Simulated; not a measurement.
# Strength of the Sn–H bond: SnH2F2 → SnHF2 + H

Species: SnH2F2 `[F][SnH2][F]`, singlet; SnHF2 `[F][SnH][F]`, doublet; H atom, doublet. 

Shapes, held fixed at every level: PBE0-D4/def2-TZVP. Programs: an electronic-structure code. The zero-point and thermal change to 298 K, harmonic and unscaled (PBE0-D4/def2-TZVP), is -16.2 kJ/mol.

```
             level                    kind  ΔH(298 K) (kJ/mol)  less CCSD(T)/def2-TZVPP core time (sum over the molecules)
  SPW92/def2-TZVPP                     LDA              +319.5                     +7.8                              3.8 s
 PBE-D4/def2-TZVPP                     GGA              +280.1                    -31.6                              6.4 s
PBE0-D4/def2-TZVPP           global hybrid              +291.3                    -20.4                              9.2 s
wB97M-V/def2-TZVPP  range-separated hybrid              +304.8                     -6.9                               31 s
      MP2/def2-SVP     perturbation theory              +290.4                    -21.3                                  –
  CCSD(T)/def2-SVP   coupled cluster or CI              +301.3                    -10.4                               13 s
   CCSD/def2-TZVPP   coupled cluster or CI              +311.8                     +0.1                                  –
CCSD(T)/def2-TZVPP   coupled cluster or CI              +311.7                      0.0                               19 s
```

The highest level, CCSD(T)/def2-TZVPP, gives ΔH(298 K) = +311.7 kJ/mol; the levels span +280.1 to +319.5. The column of differences is taken from that level and isn't an error. No measured value is set beside it here. Open shells run unrestricted unless RO is named. For atoms past krypton def2 sets carry core potentials with scalar relativity. Correlated rows may include outer-core shells of Sn, which these sets cover unevenly. Core time is wall time times threads, on shared x86 and Arm servers, and rough.

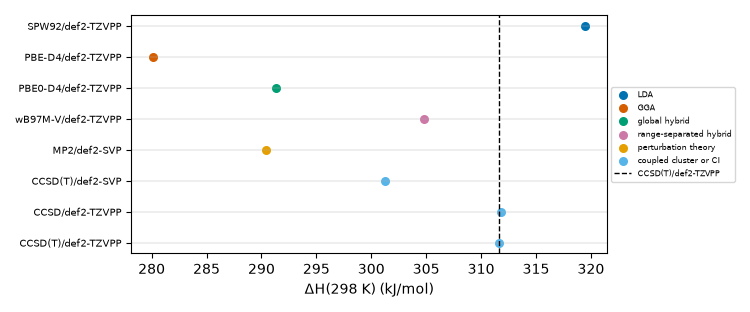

The values of the table, level by level.

Time and hardware: 22 timed runs behind this (inputs of 4 to 11 atoms) needed 0.45 s to 7 min of wall time each (median 3.9 s), on 2 to 4 threads of Arm Neoverse V2 or Intel Xeon Platinum 8488C (where recorded), plus one NVIDIA H100 GPU for one of the runs. Of these: PBE-D4/def2-TZVPP single point (3 runs, 4 to 10 atoms), 0.85 to 2.4 s each on 2 to 4 threads; CCSD(T)/def2-TZVPP single point (4 runs, 4 to 11 atoms), 4.1 s to 7 min each on 2 to 4 threads, plus one NVIDIA H100 GPU for one of the runs. This isn't a like-for-like benchmark. Some hosts and some GPUs were shared, and the program was a development build.
